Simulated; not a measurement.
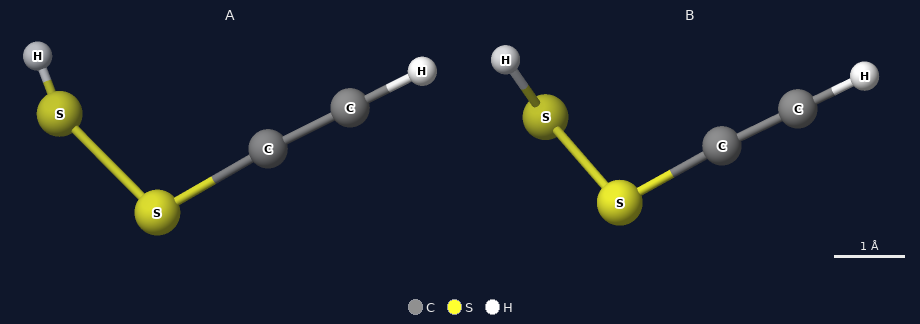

Two geometries of C2H2S2, drawn at one scale. One is the start of a relaxation, the other its converged end. A ball-and-stick model, seen at a tilt.

Theory: RKS PBE-D4/def2-SVP. (force threshold 0.03 eV/Å; at most 250 steps)

Which one is relaxed?

Answer. Structure B is the relaxed one. An S atom moves most after the best rigid fit: 0.63 Å. By element the largest moves are S 0.63 Å, H 0.49 Å, C 0.18 Å. Among the contacts that change: H–S 0.884 → 1.368 Å, C–S 1.871 → 1.688 Å, C–C 1.348 → 1.230 Å, C–H 1.190 → 1.081 Å. Among the angles between lasting bonds that change: S–S–H 151.7° → 96.6°, C–S–S 107.7° → 104.1°. After 7 accepted moves (8 points after the start) the energy has fallen by 239.0 kcal/mol. Largest force component: 39 eV/Å at the start, 0.018 eV/Å at the end. The line search rejected the trial step at point 7 of the run, counted from 0. Cost: 11 s on 2 threads of Arm Neoverse V1, with other jobs on the host.
